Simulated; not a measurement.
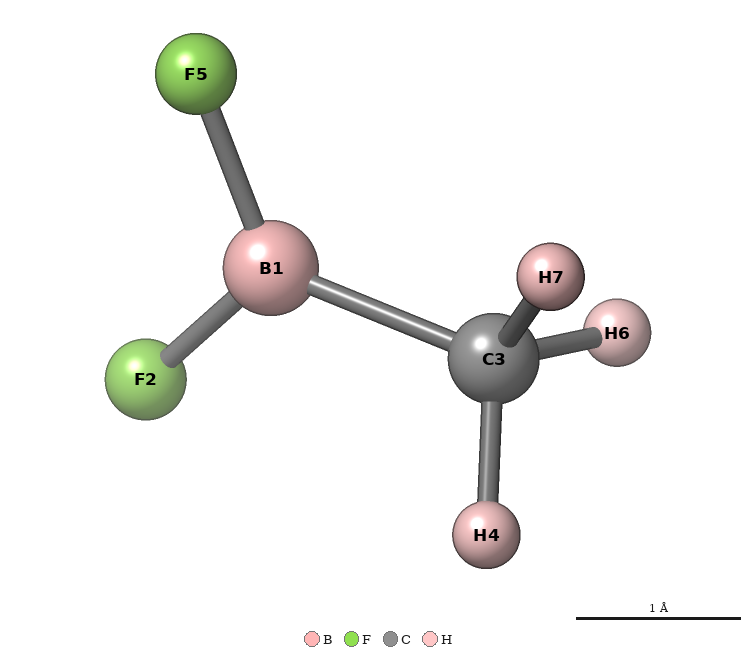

Orthographic view. Atoms fade into the background with distance from the viewer. The computed structure is the end point of a PBE0-D4/def2-TZVP optimisation.

Write a Z-matrix (Å, degrees) in the order of the atom numbers, with these reference atoms: 2 to 1; 3 to 1, 2; 4 to 3, 1, 2; 5 to 1, 2, 3; 6 to 3, 4, 1; 7 to 3, 4, 6.

```
B  
F    1   1.323
C    1   1.555   2   121.8
H    3   1.092   1   111.5   2   -37.7
F    1   1.323   2   115.8   3   178.8
H    3   1.096   4   106.5   1  -118.6
H    3   1.090   4   109.7   6  -116.1
```

Timing: the PBE0-D4/def2-TZVP run behind this (7 atoms in its input) took 25 s of wall time on 2 threads of Arm Neoverse V1. The host was shared, so the time is rough. The program was a development build.
